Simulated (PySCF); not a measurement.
## Electronic structure of C$_{7}$H$_{12}$ in real space

Input file:

```
{"job": {"kind": "nmr", "xc": "PBE0", "basis": "pcSseg-1"}, "charge": 0, "multiplicity": 1}
C      3.369591    -0.219082     0.259761
C      2.164414    -0.077987    -0.258265
C      1.097549     0.816953     0.298076
C     -0.080196    -0.006701     0.734525
C     -1.269650    -0.101454     0.153800
C     -1.693823     0.636093    -1.081523
C     -2.341279    -0.984637     0.726611
H      4.103191    -0.881171    -0.168691
H      3.677903     0.328300     1.136207
H      1.873153    -0.641943    -1.135224
H      0.805030     1.542218    -0.462985
H      1.491322     1.364077     1.157913
H      0.112642    -0.601618     1.618766
H     -2.488865     1.341557    -0.838877
H     -2.090267    -0.066738    -1.813431
H     -0.877235     1.182911    -1.541549
H     -2.643584    -1.734537    -0.004361
H     -1.997203    -1.493177     1.623471
H     -3.222497    -0.393813     0.976584
```

Run with:

```sh
OMP_NUM_THREADS=1 python probes_run.py task.json out
```

Geometry: GFN2-xTB.

These are results of PySCF, PBE0/pcSseg-1, SCF density, gas phase, non-relativistic, not measurements.

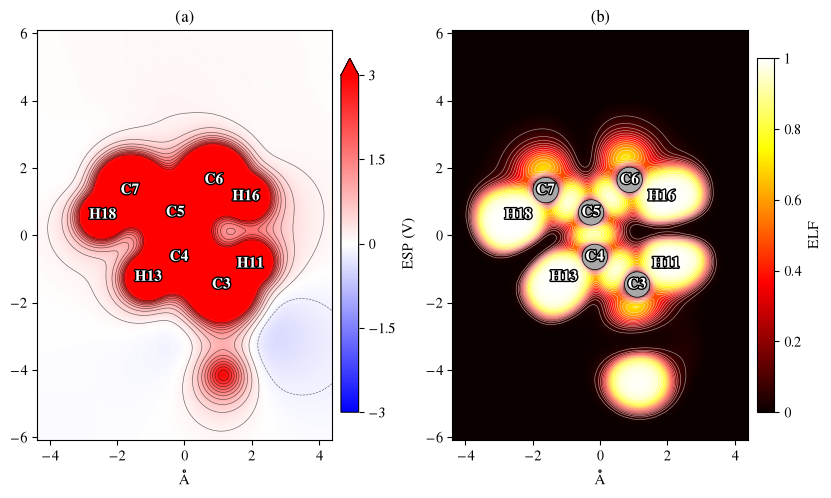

Figure 1. (a) molecular electrostatic potential; (b) ELF on the plane of atoms C6, C5 and C7. Grey discs cover the atomic cores in the ELF map.

Question: Interpret the plot.

Answer:
- Atoms in the plane: C and H.
- C–C (1.33 Å): the ELF peaks at about 0.95 between the atoms (a multiple bond).
- C–H (1.09 Å): the ELF climbs to about 1 towards the hydrogen, as it does in any bond to H (a covalent bond by its length).
- C–C (1.50 Å): the ELF peaks at about 0.95 between the atoms (localised, covalent bonding).
- In this plane, outside the dense part of the molecule, the potential is most negative (−0.4 V) near C1, which lies off the plane.

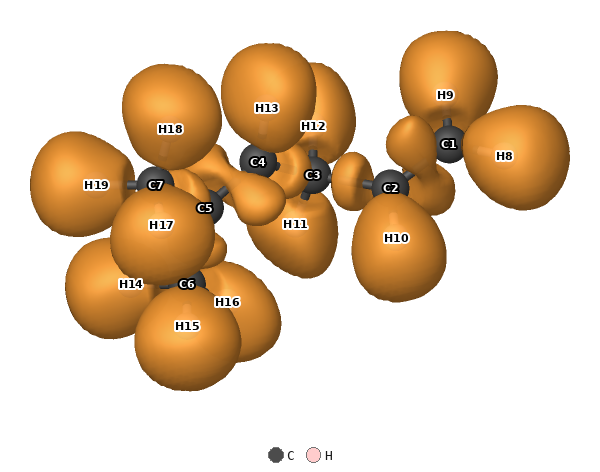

Figure 2. Isosurface of the ELF at 0.75 (orange), seen at an oblique angle. Only the valence region is drawn (cores and ρ < 0.01 e/Å³ removed).

Question: What do the ELF domains correspond to?

Answer: The surface consists of six regions between bonded C–C atoms (shared pairs) and twelve regions around hydrogen nuclei. Profiles from the grid: C–C (1.32 Å): the ELF peaks at about 0.90 between the atoms (a short, multiple covalent bond). C–H (1.08 Å): the ELF climbs to about 1 towards the hydrogen (a covalent bond by its length).

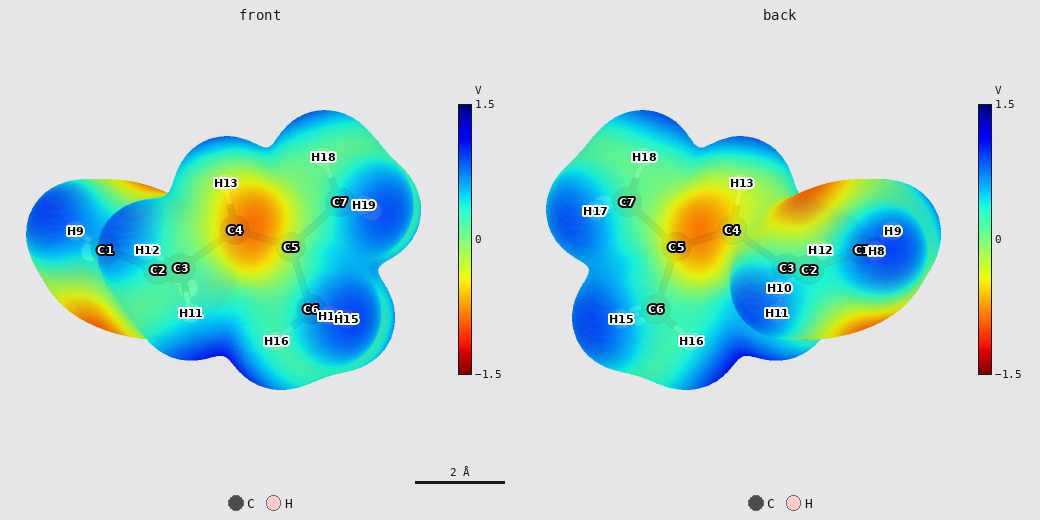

Figure 3. The electrostatic potential painted on the density surface at 0.004 e/bohr³, seen from the front and from behind; the colour scale runs from red (negative) to blue (positive).

Question: Which sites attract a positive test charge, and which a negative one?

Answer: A positive charge is drawn to the negative regions and a negative charge to the positive ones. The most negative region (about −0.9 V, or −21 kcal/mol for a unit charge) lies over the π face of C1, C2, C4 and C5, the most positive (about +1.0 V, or +23 kcal/mol for a unit charge) over H11 and H16.

Question: How polar is the molecule by this calculation?

Answer: Its dipole moment is 0.69 D.

Cost: the PBE0/pcSseg-1 NMR shielding run behind this (19 atoms in its input) took 27 s (wall time) on one thread of Arm Neoverse V2, with a peak memory of 0.81 GiB. The host was shared with other jobs.
